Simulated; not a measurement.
# CH2AlFOS: rigid torsion scan, by script

A script is to give a rigid torsion scan; the system is CH2AlFOS.

Computed with an electronic-structure code, driven from Python. Level of theory: r2SCAN0/cc-pVDZ.

## 1. Starting point

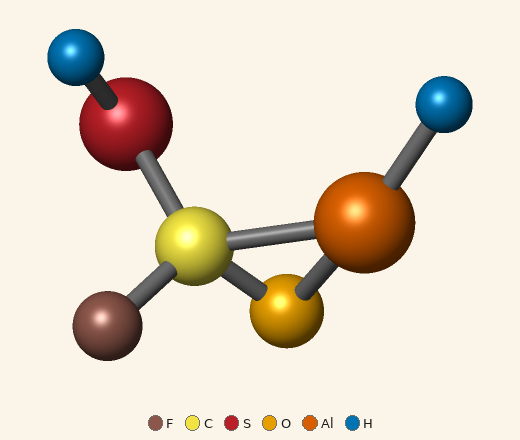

The starting structure, viewed from a chosen angle; fluorine brown, carbon yellow, sulfur red, oxygen amber, aluminium orange, hydrogen blue.

No structure file is read: the coordinates are typed or built in the script.

## 2. The script

Contents of torsion_ch2alfos.py:

```python
"""Energy of CH2AlFOS as one group turns about a bond."""

import dft as az
from ase import Atoms

atoms = Atoms(["F", "C", "S", "O", "Al", "H", "H"], positions=[
    [0.082, -1.8748, 0.4975],
    [-0.3013, -0.5225, 0.1976],
    [-0.5182, 0.6013, 1.5996],
    [-1.3201, -0.4295, -0.6805],
    [0.1357, 0.2205, -1.5289],
    [0.8842, 0.5379, 1.926],
    [1.0989, 1.3991, -2.057],
])

# start the scan from a relaxed geometry
first = (
    az.Crystal.molecule_from_ase(atoms).calculation()
    .basis(gaussian="cc-pVDZ")
    .functional("r2scan0")
    .relax(force_tolerance=0.02, max_steps=80)
)
atoms.positions = first.run().report["positions_ang"]

start = atoms.get_dihedral(0, 1, 2, 5)
energies = {}
for turn in range(0, 360, 40):
    turned = atoms.copy()
    turned.set_dihedral(0, 1, 2, 5, start + turn, indices=[2, 5])
    calculation = (
        az.Crystal.molecule_from_ase(turned).calculation()
        .basis(gaussian="cc-pVDZ")
        .functional("r2scan0")
    )
    energies[round((start + turn) % 360)] = calculation.run().report["free_energy_ev"]
floor = min(energies.values())
print("dihedral F0-C1-S2-H5 (deg)   E - E(min) (eV)")
for angle, e in sorted(energies.items()):
    print(f"{angle:8d} {(e - floor):14.3f}  " + "#" * int(30 * (e - floor) / max(max(energies.values()) - floor, 1e-9)))
```

## 3. Launch

On the command line:

```bash
python torsion_ch2alfos.py
```

The log of the run:

```text
dihedral F0-C1-S2-H5 (deg)   E - E(min) (eV)
      19          0.066  ###########
      59          0.000
      99          0.085  ##############
     139          0.175  ##############################
     179          0.151  #########################
     219          0.103  #################
     259          0.022  ###
     299          0.021  ###
     339          0.082  ##############
```

Run time: 2.4 min. Hardware: 1 thread of Arm Neoverse V1, shared host; peak memory 0.28 GiB.

## 4. The relaxation of run 0, step by step

Step by step:

| step | E - E(step 1) (eV) | largest force component (eV/Å) |
| --- | --- | --- |
| 1 | 0.0000 | 3.2320 |
| 2 | -0.6191 | 1.6639 |
| 3 | -0.8675 | 1.2364 |
| 4 | -0.9682 | 0.4532 |
| 5 | -0.9950 | 0.2747 |
| 6 | -1.0055 | 0.2738 |
| 7 | -1.0127 | 0.1975 |
| 8 | -1.0116 | 0.2682 |
| 9 | -1.0146 | 0.0218 |
| 10 | -1.0146 | 0.0105 |

Step 1 is the start. Step 8 was tried and not accepted.

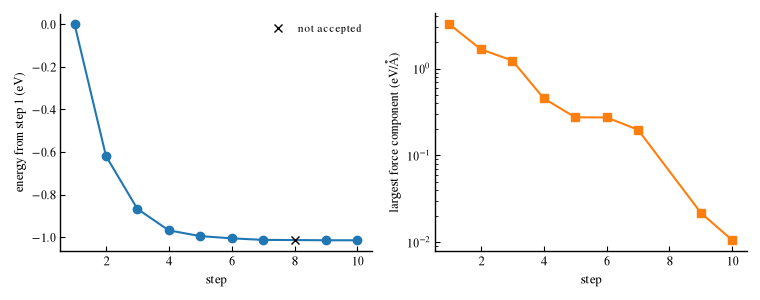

Energy and largest force along the relaxation.

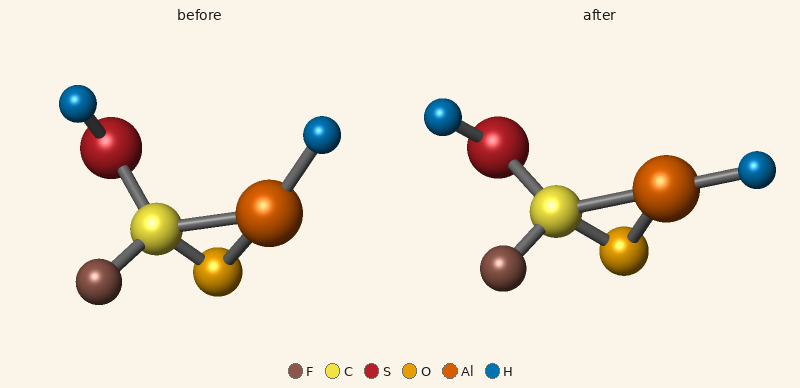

The structure before (left) and after (right) the relaxation, drawn at the same scale.

Before: Bond lengths: F1–C2 1.437 Å, C2–S3 1.810 Å, C2–O4 1.348 Å, C2–Al5 1.930 Å, O4–Al5 1.806 Å, S3–H6 1.441 Å, Al5–H7 1.611 Å. Angles: F1–C2–S3 117.0°, F1–C2–O4 113.7°, F1–C2–Al5 119.2°, S3–C2–O4 111.8°, S3–C2–Al5 118.8°, O4–C2–Al5 64.0°, C2–S3–H6 91.8°, C2–O4–Al5 73.8°, C2–Al5–O4 42.1°, C2–Al5–H7 135.3°, O4–Al5–H7 154.1°.

After: Bond lengths: F1–C2 1.365 Å, C2–S3 1.815 Å, C2–O4 1.399 Å, C2–Al5 1.912 Å, O4–Al5 1.773 Å, S3–H6 1.349 Å, Al5–H7 1.567 Å. Angles: F1–C2–S3 109.9°, F1–C2–O4 111.6°, F1–C2–Al5 122.3°, S3–C2–O4 110.3°, S3–C2–Al5 126.3°, O4–C2–Al5 62.5°, C2–S3–H6 95.1°, C2–O4–Al5 73.1°, C2–Al5–O4 44.4°, C2–Al5–H7 179.4°, O4–Al5–H7 135.1°.

Run 0 is this relaxation; the runs after it count from 1.

## 5. The runs side by side

The 9 runs, in the order started:

| run | turn (°) | energy from run 1 (eV) | SCF cycles | CPU time (s) |
| --- | --- | --- | --- | --- |
| 1 | 0 | 0.0000 | 19 | 6.7 |
| 2 | 40 | 0.0853 | 19 | 6.7 |
| 3 | 80 | 0.1753 | 19 | 6.6 |
| 4 | 120 | 0.1506 | 19 | 6.7 |
| 5 | 160 | 0.1033 | 19 | 7 |
| 6 | 200 | 0.0219 | 18 | 6.3 |
| 7 | 240 | 0.0211 | 18 | 6.9 |
| 8 | 280 | 0.0822 | 19 | 7 |
| 9 | 320 | 0.0662 | 19 | 6.2 |

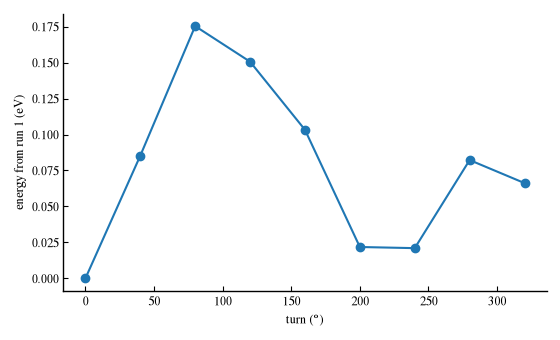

Energy against turn; lines join the points.

## 6. Outcome

```
              quantity     value
         runs compared         9
       range of energy  0.175 eV
lowest point, turn (°)         0
```

**Reading.** The lowest point is at 59° and the highest at 139°, 0.175 eV (16.9 kJ/mol) above it, with the rest of the molecule held. Run 0: The relaxation took 8 moves; the largest shift is 0.843 Å, of atom 7 (H). So large a move can change the bonding: the results belong to the relaxed structure. The scan is rigid and the energies are electronic, in a modest basis. With rigid groups the curve can differ much from the relaxed path, the start wasn't checked as a minimum of this torsion, and equivalent turns needn't return to the same energy.
